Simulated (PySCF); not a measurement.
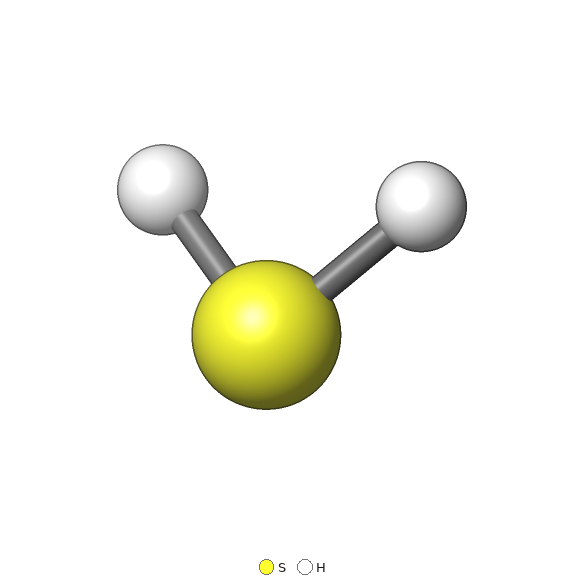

Computed geometry: PBE0-D3(BJ)/def2-SVP optimisation. No frequency run is at hand to confirm it as a minimum.

Q: Count the atoms of each element.

A: H2S, 3 atoms: 2 hydrogen and 1 sulfur.

Q: Give the symmetry (Schoenflies symbol).

A: C2v.

Q: Count the bonded pairs by element.

A: 2 S–H.

Q: Write the SMILES.

A: S

The PBE0-D3(BJ)/def2-SVP geometry optimisation behind this (3 atoms in its input) took 1.2 s of wall time on one thread (processor not recorded).
